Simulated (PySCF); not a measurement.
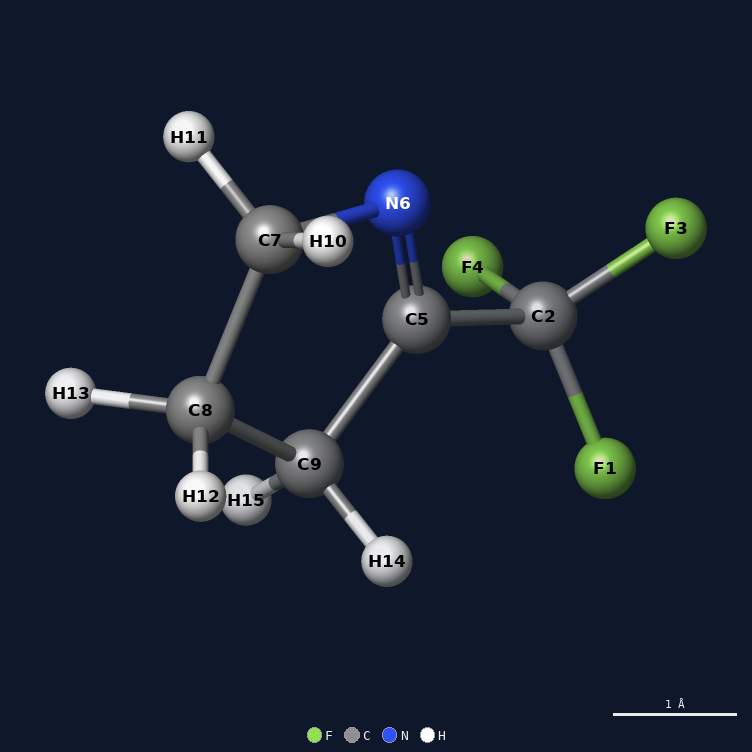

Orthographic view with a scale bar. Geometry: a frame of a GFN2-xTB molecular-dynamics simulation, not a minimum.

Write Cartesian coordinates in Å in the frame of the picture: x to the right, y up, z towards the viewer, origin at the mean of the atomic positions.

```xyz
15
C5H6F3N
F    2.05  -0.97  -1.68
C    1.54   0.28  -1.42
F    2.63   0.99  -1.24
F    0.97   0.68  -2.63
C    0.51   0.25  -0.37
N    0.35   1.20   0.45
C   -0.69   0.90   1.38
C   -1.26  -0.50   0.94
C   -0.36  -0.93  -0.22
H   -0.21   0.88   2.34
H   -1.35   1.74   1.24
H   -1.25  -1.20   1.71
H   -2.31  -0.36   0.56
H    0.27  -1.73   0.09
H   -0.88  -1.23  -1.14
```

Timing: the PBE0/pcSseg-1 NMR shielding run behind this (15 atoms in its input) needed 76 s of wall time on one thread (processor not recorded).
